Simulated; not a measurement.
# BP/GaN: band offsets and transmission through a thin layer, part 2 of 5

Aim: the band alignment of BP/GaN and what a thin layer of the second crystal passes. The lead is BP zinc blende(111) and the layer set into it GaN zinc blende(111), on a common net of side 3.217 Å (+0.0 % and +0.0 % against typed lattice constants near PBE's). Layer spacings come from each crystal relaxed along the normal on that net, and the joins take bond lengths estimated from both crystals. The first steps treat the bulk crystals alone. r2SCAN has lattice constants of its own, so the true strain differs.

r2SCAN DFT, plane waves, PAW files (the session's first sound run).

So far. Step 3 (The bulk crystal and its band edges, crystal BP zinc …): The searched edges give 1.40 eV, under the 1.45 eV of the mesh, which misses an edge.

## Step 4: Relaxing along the normal, crystal GaN zinc blende(111)

System of this step: GaN. It takes space group F-43m (No. 216, cubic). The conventional cell has a = 4.550 Å, b = 4.550 Å, c = 4.550 Å, α = 90.00°, β = 90.00°, γ = 90.00°. Nearest to Ga lie 4 N at 1.97 Å. Nearest to N lie 4 Ga at 1.97 Å. Farther neighbours and most contacts between anions are not listed.

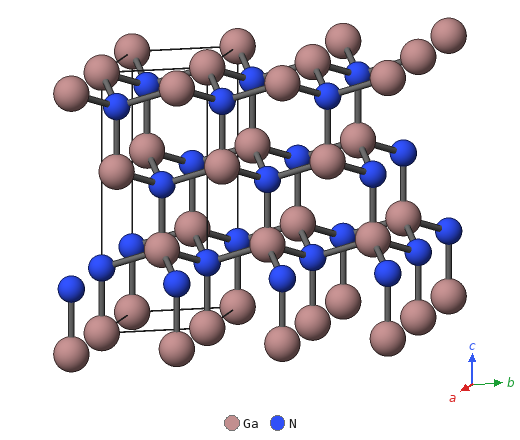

The cell of this step (gallium pink, nitrogen blue). Bonds to atoms that aren't drawn are left out. 2×3×1 cells are drawn. Some periodic images of atoms are drawn too.

The crystal is held to the common net and relaxed along the normal.

input.yaml reads:

```yaml
crystal:
  lattice:
    - [3.217, 0.0, 0.0]
    - [-1.6085, 2.786003724, 0.0]
    - [0.0, 0.0, 7.8814070448]
  atoms:
    - { symbol: Ga, position: [0.0, 0.0, 0.0] }
    - { symbol: "N", position: [0.0, 0.0, 0.25] }
    - { symbol: Ga, position: [0.3333333333, 0.6666666667, 0.3333333333] }
    - { symbol: "N", position: [0.3333333333, 0.6666666667, 0.5833333333] }
    - { symbol: Ga, position: [0.6666666667, 0.3333333333, 0.6666666667] }
    - { symbol: "N", position: [0.6666666667, 0.3333333333, 0.9166666667] }
kpoints:
  mp_grid: { grid: [8, 8, 4] }
scf:
  occupations: { method: fixed }
  max_iter: 120
hamiltonian:
  xc: r2scan
output: {}
relax:
  f_tol: 0.01
  max_steps: 40
  cell: { fix: [a, b, angles] }
```

Run with:

```bash
dft run input.yaml --threads 4 --pin off --max-ram 10240MiB --backend cpu --events-out ev --progress --plain --runs-dir out
```

Numbers of over 12 decimals in the logs are rounded to 6 here.

The program printed:

```text
[...]
Crystal: 6 atoms, lattice volume = 70.638 Å³
Basis set: ecut = 500 eV, 1811 PW (Γ), exchange–correlation on 96×96×240 points (64 copies of the dense FFT grid, shifted against one another)
Bands: 33, of which v1, the nominal top of the filled ones, is band 27 counted from 1 (26 counted from 0)
Symmetry: 18 space group operations
[...]
k-points: 35 of 256 (time reversal used)
[...]
SCF iter   1: F=—  HF=-12528.984912 eV  |F-HF|=—  |Δ(HF+E_count)|=         —  Δρ=1.21e-2  dr2=3.92e-2  dr2_τ=2.55e-1  ethr=1.77e-3  ⟨swp⟩=4.9  Hψ=3854  notcnv=0  defer=131
[...]
SCF iter   8: F=-12529.070506 eV  HF=-12529.070506 eV  |F-HF|=4.30e-8  |Δ(HF+E_count)|=   5.10e-8  Δρ=1.03e-5  dr2=7.45e-8  dr2_τ=1.17e-9  ethr=1.85e-10  ⟨swp⟩=4.0  Hψ=3463  notcnv=0
SCF 1 converged in 8 iterations: F = -12529.070506 eV  dr2 = 7.45e-8
[...]
relax step   1: F+E_penalty+E_count = -12529.07050551 eV  Δ(F+E_penalty+E_count) = +0.000e0 eV  max|allowed force component| = 1.200e-3 eV/Å  Δτ_max = 0.0000 Å  P = -6.283 GPa  Ω = 70.638 Å³  fix = [a, b, alpha, beta, gamma]  reactions: a -6.260, b -6.260 GPa  (8 SCF iters, dr2 threshold 1.00e-7 eV, accepted)
Crystal: 6 atoms, lattice volume = 69.654 Å³
Basis set: ecut = 500 eV, 1775 PW (Γ), exchange–correlation on 96×96×240 points (64 copies of the dense FFT grid, shifted against one another)
[...]
SCF iter   7: F=-12529.093348 eV  HF=-12529.093348 eV  |F-HF|=6.21e-9  |Δ(HF+E_count)|=   1.31e-7  Δρ=6.72e-6  dr2=3.09e-8  dr2_τ=8.38e-10  ethr=1.11e-9  ⟨swp⟩=4.0  Hψ=4060  notcnv=0
SCF 2 converged in 7 iterations: F = -12529.093348 eV  dr2 = 3.09e-8
relax step   2: F+E_penalty+E_count = -12529.09334831 eV  Δ(F+E_penalty+E_count) = -2.284e-2 eV  max|allowed force component| = 4.295e-2 eV/Å  Δτ_max = 0.0068 Å  P = -3.842 GPa  Ω = 69.654 Å³  energy of the carried Pulay correction = +5.818e-4 eV  fix = [a, b, alpha, beta, gamma]  reactions: a -5.171, b -5.171 GPa  (7 SCF iters, dr2 threshold 6.00e-7 eV, accepted)
Crystal: 6 atoms, lattice volume = 69.484 Å³
Basis set: ecut = 500 eV, 1763 PW (Γ), exchange–correlation on 96×96×240 points (64 copies of the dense FFT grid, shifted against one another)
[...]
SCF iter   5: F=-12529.094088 eV  HF=-12529.094088 eV  |F-HF|=1.17e-7  |Δ(HF+E_count)|=   1.58e-7  Δρ=1.68e-5  dr2=2.64e-7  dr2_τ=3.37e-9  ethr=1.11e-9  ⟨swp⟩=4.0  Hψ=4026  notcnv=0
SCF 3 converged in 5 iterations: F = -12529.094088 eV  dr2 = 2.64e-7
relax step   3: F+E_penalty+E_count = -12529.09408769 eV  Δ(F+E_penalty+E_count) = -7.394e-4 eV  max|allowed force component| = 2.776e-2 eV/Å  Δτ_max = 0.0003 Å  P = -3.396 GPa  Ω = 69.484 Å³  energy of the carried Pulay correction = +6.830e-4 eV  fix = [a, b, alpha, beta, gamma]  reactions: a -5.019, b -5.019 GPa  (5 SCF iters, dr2 threshold 6.00e-7 eV, accepted)
[...]
relax step   4: F+E_penalty+E_count = -12529.09418059 eV  Δ(F+E_penalty+E_count) = -9.291e-5 eV  max|allowed force component| = 6.004e-5 eV/Å  Δτ_max = 0.0011 Å  P = -3.387 GPa  Ω = 69.484 Å³  energy of the carried Pulay correction = +6.828e-4 eV  fix = [a, b, alpha, beta, gamma]  reactions: a -5.080, b -5.080 GPa  (4 SCF iters, dr2 threshold 5.78e-8 eV, accepted)
[...]
SCF iter   6: F=-12529.093548 eV  HF=-12529.093548 eV  |F-HF|=1.46e-11  |Δ(HF+E_count)|=  9.64e-11  Δρ=2.79e-7  dr2=3.89e-11  dr2_τ=5.40e-12  ethr=1.00e-12  ⟨swp⟩=4.0  Hψ=4110  notcnv=0
SCF 5 converged in 6 iterations: F = -12529.093548 eV  dr2 = 3.89e-11
relax step   5: F+E_penalty+E_count = -12529.09354845 eV  Δ(F+E_penalty+E_count) = +6.321e-4 eV  max|allowed force component| = 4.631e-5 eV/Å  Δτ_max = 0.0000 Å  P = -3.391 GPa  Ω = 69.484 Å³  fix = [a, b, alpha, beta, gamma]  reactions: a -5.083, b -5.083 GPa  stress off target by 8.53e-3 GPa on what of the cell is left free  SCF on the basis re-selected at this cell (its energy is not comparable with the rows above)  (6 SCF iters)
[...]
SCF converged after 6 iterations
Free energy (F): -12529.093548 eV
[...]
Internal energy: -12529.093548 eV  (E = F + TS)
E sigma→0 (E₀):  -12529.093548 eV
Fermi energy:    9.261744 eV
[...]
--- Forces (eV/Å), atoms counted from 1 ---
  atom   1  Ga     0.00000000     0.00000000    -0.00004087
  atom   2  N      0.00000000    -0.00000000     0.00005175
  atom   3  Ga    -0.00000000     0.00000000    -0.00004087
  atom   4  N     -0.00000000    -0.00000000     0.00005175
  atom   5  Ga     0.00000000     0.00000000    -0.00004087
  atom   6  N      0.00000000    -0.00000000     0.00005175
  max |Σ_I F_I| component: 3.26e-5 eV/Å
--- Stress (GPa, compression-positive) ---
       -5.082798      -0.000000      -0.000000
        0.000000      -5.082798      -0.000000
       -0.000000      -0.000000      -0.008528
  P = ⅓ Tr σ = -3.3914 GPa (-33.914 kbar)
--- Relaxed structure (4 steps of the walk, 4 accepted, 1 SCFs on fresh bases) ---
[...]
cell:  # Å, volume = 69.4843 Å³
    - [3.217000, 0, 0]
    - [-1.608500, 2.786004, 0]
    - [0, 0, 7.752720]
  atoms:
    - { symbol: Ga, position: [-2.388126348444912e-19, 0, -0.00076037] }
    - { symbol: N, position: [2.388126348444912e-19, 0, 0.250760] }
    - { symbol: Ga, position: [0.333333, 0.666667, 0.332573] }
    - { symbol: N, position: [0.333333, 0.666667, 0.584094] }
    - { symbol: Ga, position: [0.666667, 0.333333, 0.665906] }
    - { symbol: N, position: [0.666667, 0.333333, 0.917427] }
```

Run time: 18 s. Hardware: 4 threads of Arm Neoverse V2, shared host; peak memory 0.5 GiB.

Step by step:

```csv
step,energy less that of the first step (eV),largest force component (eV/Å),pressure (GPa),volume (Å³)
1,0.0000,0.0012,-6.28,70.64
2,-0.0228,0.0429,-3.84,69.65
3,-0.0236,0.0278,-3.40,69.48
4,-0.0237,0.0001,-3.39,69.48
5*,-0.0230,0.0000,-3.39,69.48
```

Relaxation steps marked * repeat the geometry before them on a plane-wave basis chosen anew for their cell, so energy and pressure can jump there.

The run keeps the 18 symmetry operations that it works with, so distortions that break them were not tested.

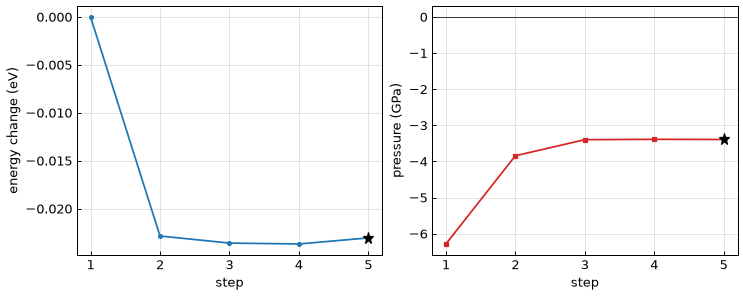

Energy and pressure along the relaxation. Stars mark steps on a basis chosen anew.

```csv
cell as run,before,after,change
a (Å),3.217,3.217,+0.0 %
b (Å),3.217,3.217,+0.0 %
c (Å),7.881,7.753,-1.6 %
volume (Å³/atom),11.77,11.58,-1.6 %
```

The relaxed structure:

```xyz
6
Lattice="3.2170 0.0000 0.0000 -1.6085 2.7860 0.0000 0.0000 0.0000 7.7527" Properties=species:S:1:pos:R:3 pbc="T T T"
Ga    0.0000    0.0000   -0.0059
N     0.0000    0.0000    1.9441
Ga    0.0000    1.8573    2.5783
N     0.0000    1.8573    4.5283
Ga    1.6085    0.9287    5.1626
N     1.6085    0.9287    7.1126
```

Numbers from this step:

| Property | Result |
| --- | --- |
| free energy | -12529.0935 eV |
| Fermi energy | 9.262 eV |
| pressure | -3.391 GPa |

The relaxation ends with a largest force component of 4.6e-5 eV/Å.

## Step 5: The bulk crystal and its band edges, crystal GaN zinc blende(111)

The band edges of the next crystal.

input.yaml reads:

```yaml
crystal:
  lattice:
    - [3.217, 0.0, 0.0]
    - [-1.6085, 2.786003724, 0.0]
    - [0.0, 0.0, 7.7527196568]
  atoms:
    - { symbol: Ga, position: [0.0, 0.0, -0.0007603701] }
    - { symbol: "N", position: [0.0, 0.0, 0.2507603701] }
    - { symbol: Ga, position: [0.3333333333, 0.6666666667, 0.3325729633] }
    - { symbol: "N", position: [0.3333333333, 0.6666666667, 0.5840937034] }
    - { symbol: Ga, position: [0.6666666667, 0.3333333333, 0.6659062966] }
    - { symbol: "N", position: [0.6666666667, 0.3333333333, 0.9174270367] }
kpoints:
  mp_grid: { grid: [12, 12, 4] }
  band_path: { path: [VBM, CBM], npoints: 24 }
scf:
  occupations: { method: fixed }
  max_iter: 120
hamiltonian:
  xc: r2scan
output:
  eigenvalues: true
checkpoint:
  write: GaN.run
  compress: false
  write_wavefunctions: false
```

The program printed:

```text
[...]
Crystal: 6 atoms, lattice volume = 69.484 Å³
Basis set: ecut = 500 eV, 1763 PW (Γ), exchange–correlation on 96×96×240 points (64 copies of the dense FFT grid, shifted against one another)
Bands: 33, of which v1, the nominal top of the filled ones, is band 27 counted from 1 (26 counted from 0)
Symmetry: 18 space group operations
[...]
k-points: 69 of 576 (time reversal used)
[...]
SCF iter   1: F=—  HF=-12529.004249 eV  |F-HF|=—  |Δ(HF+E_count)|=         —  Δρ=1.22e-2  dr2=3.96e-2  dr2_τ=2.69e-1  ethr=1.77e-3  ⟨swp⟩=4.8  Hψ=7586  notcnv=0  defer=257
[...]
SCF iter   8: F=-12529.094142 eV  HF=-12529.094142 eV  |F-HF|=4.21e-8  |Δ(HF+E_count)|=   5.30e-8  Δρ=1.03e-5  dr2=7.26e-8  dr2_τ=1.14e-9  ethr=1.85e-10  ⟨swp⟩=7.1  Hψ=6409  notcnv=0
SCF 1 converged in 8 iterations: F = -12529.094142 eV  dr2 = 7.26e-8
[...]
SCF converged after 8 iterations
Free energy (F): -12529.094142 eV
[...]
Internal energy: -12529.094142 eV  (E = F + TS)
E sigma→0 (E₀):  -12529.094142 eV
Fermi energy:    9.261618 eV
[...]
--- Band table (eV; the first three rows and the last of 69) ---
  k-point 0: bands = [... 23 lower, 8.3686, 9.1620, 9.1620, 9.2616, 11.2355, 13.9853, 13.9853, 18.5558, ... 2 higher]
  k-point 1: bands = [... 23 lower, 8.6122, 8.6122, 9.0824, 9.0824, 11.8856, 13.5921, 14.1151, 18.6007, ... 2 higher]
  k-point 2: bands = [... 23 lower, 8.8751, 8.8751, 8.8751, 8.8751, 12.8514, 12.8514, 14.1370, 18.6381, ... 2 higher]
  k-point 68: bands = [... 23 lower, 5.4736, 6.8401, 6.8401, 6.8401, 16.2625, 16.2625, 16.2625, 17.3476, ... 2 higher]
```

Elapsed: 17 s, on 4 threads; peak memory 0.53 GiB.

Numbers from this step:

```
free energy         : -12529.0941 eV
gap on the k-mesh   : 1.974 eV
gap on path         : 1.974 eV, by band count; negative where bands overlap
edge places on path : 0, 0 1/A along the path
```

Levels at VBM (eV): -5.40, -5.40, -0.89, -0.89, -0.89, -0.89, -0.10, -0.10, 0.00, 1.97, 4.72, 4.72.

The searched edges give 1.97 eV, as on the mesh.

## Step 6: Transmission through the layer, stack BP 14 / GaN 4, barrier thickness 5.55 Å

This step: r2SCAN DFT, plane waves, PAW files; ballistic transmission by layer matching, the first crystal as both leads.

System of this step: BP (14) / GaN (4). The cell holds 18 atoms: 7 P, 7 B, 2 N and 2 Ga. Its edges and angles: a = 3.217 Å, b = 3.217 Å, c = 23.493 Å, α = 90.0°, β = 90.0°, γ = 120.0°. Regions: 0: BP, 14 atoms (7 P and 7 B); 1: GaN, 4 atoms (2 N and 2 Ga). The structure's axis is c.

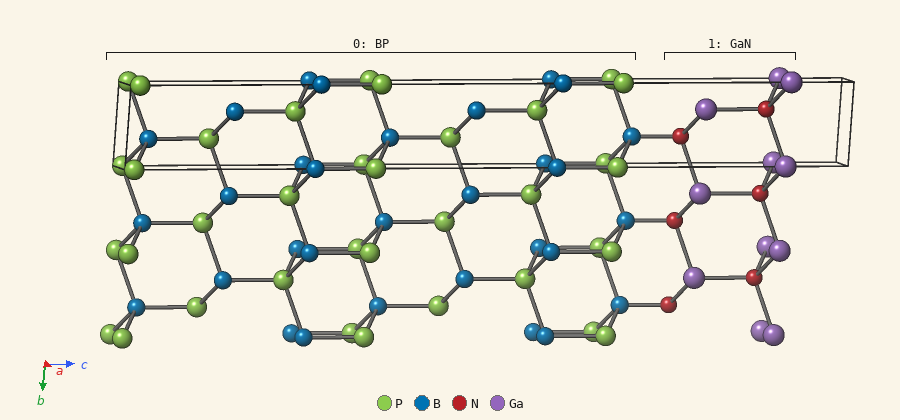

The cell of this step (phosphorus green, boron blue, nitrogen red, gallium purple). Bonds to atoms that aren't drawn are left out. 1×3×1 cells are drawn. Some periodic images of atoms are drawn too.

The layer is set into the first crystal, whose middle serves as both leads. T(E) is solved over a window about the lead's gap, at the wavevectors (0, 0) and (0, 0.4141).

input.yaml reads:

```yaml
crystal:
  lattice:
    - [3.217, 0.0, 0.0]
    - [-1.6085, 2.786003724, 0.0]
    - [0.0, 0.0, 23.4928267186]
  atoms:
    - { symbol: P, position: [0.0, 0.0, 0.0] }
    - { symbol: B, position: [0.3333333333, 0.6666666667, 0.0277911724] }
    - { symbol: P, position: [0.3333333333, 0.6666666667, 0.1114282194] }
    - { symbol: B, position: [0.6666666667, 0.3333333333, 0.1392193918] }
    - { symbol: P, position: [0.6666666667, 0.3333333333, 0.2228564388] }
    - { symbol: B, position: [0.0, 0.0, 0.2506476112] }
    - { symbol: P, position: [0.0, 0.0, 0.3342846582] }
    - { symbol: B, position: [0.3333333333, 0.6666666667, 0.3620758306] }
    - { symbol: P, position: [0.3333333333, 0.6666666667, 0.4457128775] }
    - { symbol: B, position: [0.6666666667, 0.3333333333, 0.47350405] }
    - { symbol: P, position: [0.6666666667, 0.3333333333, 0.5571410969] }
    - { symbol: B, position: [0.0, 0.0, 0.5849322694] }
    - { symbol: P, position: [0.0, 0.0, 0.6685693163] }
    - { symbol: B, position: [0.3333333333, 0.6666666667, 0.6963604887] }
    - { symbol: "N", position: [0.3333333333, 0.6666666667, 0.7639309109] }
    - { symbol: Ga, position: [0.6666666667, 0.3333333333, 0.7909293691] }
    - { symbol: "N", position: [0.6666666667, 0.3333333333, 0.873932143] }
    - { symbol: Ga, position: [0.0, 0.0, 0.9009306012] }
kpoints:
  mp_grid: { grid: [12, 12, 1] }
scf:
  occupations: { method: fixed }
  max_iter: 120
hamiltonian:
  xc: r2scan
output:
  eigenvalues: true
  transmission:
    leads: [[6, 8]]
    kpoints: [[0.0, 0.0], [0.0, 0.4141]]
    e_range: [-1.5, 3.4]
    de: 0.06
  write_potential: true
  write_density: true
  volumetric_format: npy
```

The program printed:

```text
[...]
Crystal: 18 atoms, lattice volume = 210.556 Å³
Basis set: ecut = 500 eV, 5311 PW (Γ), exchange–correlation on 96×96×720 points (64 copies of the dense FFT grid, shifted against one another)
Bands: 64, of which v1, the nominal top of the filled ones, is band 46 counted from 1 (45 counted from 0)
Symmetry: 6 space group operations
[...]
k-points: 19 of 144 (time reversal used)
[...]
SCF iter   1: F=—  HF=-14769.033164 eV  |F-HF|=—  |Δ(HF+E_count)|=         —  Δρ=7.61e-3  dr2=1.74e-1  dr2_τ=1.11e0  ethr=1.77e-3  ⟨swp⟩=5.5  Hψ=4535  notcnv=0  defer=300
[...]
SCF iter   8: F=-14769.321168 eV  HF=-14769.321168 eV  |F-HF|=8.50e-9  |Δ(HF+E_count)|=   2.98e-8  Δρ=4.64e-6  dr2=4.05e-8  dr2_τ=3.26e-9  ethr=1.09e-10  ⟨swp⟩=15.5  Hψ=7385  notcnv=0
SCF 1 converged in 8 iterations: F = -14769.321168 eV  dr2 = 4.05e-8
[...]
transmission: 12 of 66 steps passed
transmission: 20 of 66 steps passed
[...]
transmission: 66 of 66 steps passed
SCF converged after 8 iterations
Free energy (F): -14769.321168 eV
[...]
Internal energy: -14769.321168 eV  (E = F + TS)
E sigma→0 (E₀):  -14769.321168 eV
Fermi energy:    9.696453 eV
[...]
--- Band table (eV; the first three rows and the last of 19) ---
  k-point 0: bands = [... 42 lower, 9.3088, 9.3088, 9.6965, 9.6965, 11.2085, 12.1413, 13.2732, 13.2732, ... 14 higher]
  k-point 1: bands = [... 42 lower, 9.0361, 9.1593, 9.2126, 9.5376, 11.5013, 12.4523, 13.0468, 13.4224, ... 14 higher]
  k-point 2: bands = [... 42 lower, 8.3106, 8.7339, 8.8425, 9.1318, 11.9712, 12.4179, 12.6593, 12.9621, ... 14 higher]
  k-point 18: bands = [... 42 lower, 6.1557, 6.1797, 6.3997, 6.7312, 12.4808, 12.6146, 12.7682, 13.4502, ... 14 higher]
--- Transmission ---
  basis      : 91 plane waves across, 33 finite elements along
  points     : 2, as listed
  energies   : 82 from -1.500000 to 3.360000 eV about the Fermi level, 0.060000 eV apart; the leads are filled to 0.735313 eV, and channels, transmission and decay are at 0.720000 eV
  crystal 0  : P1B1, at the sites [6, 8], period 2.6178 Å, over 18.32 Å; its Hamiltonian steps by up to 52.6 meV: too much for a lead, lay more layers or, if its atoms are ordered, name the step of that order
    offset         : up to 0.0000 Å between an atom of the period and one for which it stands
    channels       : 0.000000e0 a spin
    conductance    : none, the energies end too early or step too widely for 300 K: set another output.transmission.e_range or a lower de, or, where they end at an eighth of basis.ecutwfc, a higher one
    slowest decay  : 0.1470 /Å at (0.0000, 0.0000)
  junction   : crystal 0 to crystal 0, 9.82 to 30.69 Å
    transmission   : 0.000000e0 a spin
[...]
```

Wall time 21 s (4 threads); peak memory 1.1 GiB; 81 s of CPU time.

This step gave:

| Quantity | Value |
| --- | --- |
| free energy | -14769.3212 eV |
| Fermi energy | 9.696 eV |
| gap on the k-mesh | 1.471 eV |
| potential step in the lower lead | 52.6 meV |
| slowest decay in the lead, at its filling level | 0.147 Å⁻¹ |

One spin. The transmission, mean over the listed wavevectors by energy, zero at the highest filled level on the SCF mesh:

```csv
energy (eV),"transmission, mean over the listed wavevectors"
-1.5000,0.245
-1.2600,0.237
-1.0200,0.219
-0.7800,0.186
-0.4800,0.118
-0.2400,0.0492
0.0000,0
0.2400,0
0.4800,0
0.7200,0
1.0200,0
1.2600,0
1.5000,0.131
1.6800,0.183
1.7400,0.153
1.9800,0.0925
2.2200,0.418
2.4000,0.332
2.5200,0.327
2.7600,0.318
3.0000,0.303
3.2400,0.267
```

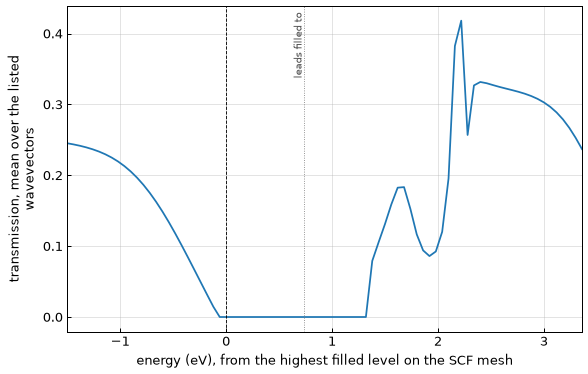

Transmission, mean over the listed wavevectors, plotted against energy.

Lower lead, k parallel (0, 0); values up to 1.5 1/Å, a degenerate pair printed once or twice; energies at which all values exceed this have no row. The Im kz of the slowest decaying states by energy, zero at the highest filled level on the SCF mesh:

```csv
energy (eV),decay 1 (Å⁻¹),decay 2 (Å⁻¹),decay 3 (Å⁻¹),decay 4 (Å⁻¹)
-1.500,1.19,-,-,-
-1.020,1.16,-,-,-
-0.480,1.12,-,-,-
0.000,0.0470,0.126,1.09,-
0.480,0.126,0.262,1.05,1.47
1.020,0.166,0.316,0.998,1.40
1.500,0.184,0.329,0.950,1.33
1.980,0.192,0.320,0.897,1.26
2.520,0.184,0.283,0.830,1.16
3.000,0.157,0.216,0.762,1.06
```

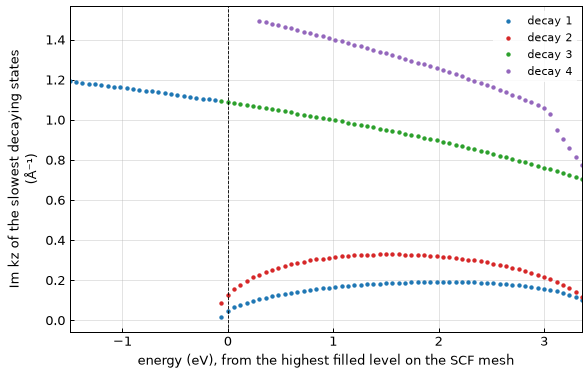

Im kz of the slowest decaying states, plotted against energy.

Lower lead, k parallel (0, 0.4141); values up to 1.5 1/Å, a degenerate pair printed once or twice; energies at which all values exceed this have no row. Im kz of the slowest decaying states against energy, zero at the highest filled level on the SCF mesh:

```csv
energy (eV),decay 1 (Å⁻¹),decay 2 (Å⁻¹),decay 3 (Å⁻¹),decay 4 (Å⁻¹)
-1.500,0.134,0.211,0.293,0.942
-1.020,0.198,0.288,0.300,0.869
-0.480,0.240,0.273,0.355,0.780
0.000,0.251,0.262,0.383,0.690
0.480,0.216,0.275,0.398,0.588
1.020,0.144,0.281,0.404,0.450
1.500,0.278,0.284,0.400,-
1.980,0.132,0.268,0.389,-
2.520,0.247,0.368,-,-
3.000,0.218,0.340,-,-
```

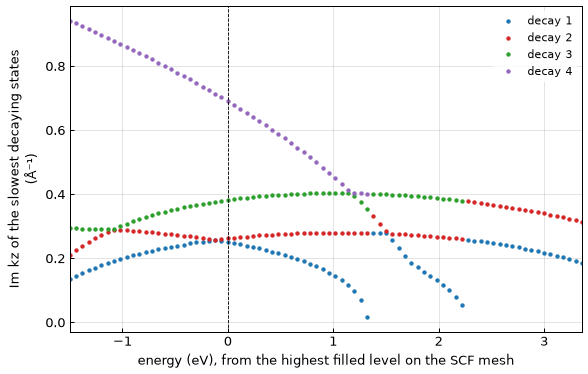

Im kz of the slowest decaying states, plotted against energy.

At the listed wavevectors the lead's channels close after -0.12 eV and open again at +1.38 eV (grid energies). At +1.58 eV, 0.2 eV over the upper of these grid energies, the mean transmission is 0.17, and at -0.32 eV it is 0.073. In the worse lead the potential repeats within 53 meV, which the program flags as too much for a lead, so a field runs through the lead, as a polar stacking gives, or the lead is short.

(Part 2 of 5 ends here.)

[Logs are printed without paths, hosts, clocks, repeated set-up lines and the standing remarks that a program may print on its own settings, such as how far it seeks lower states.]

[Hosts, paths, dates, database ids (printed as entryN), source tags and the programs' standing remarks are cut or masked in the printed files.]
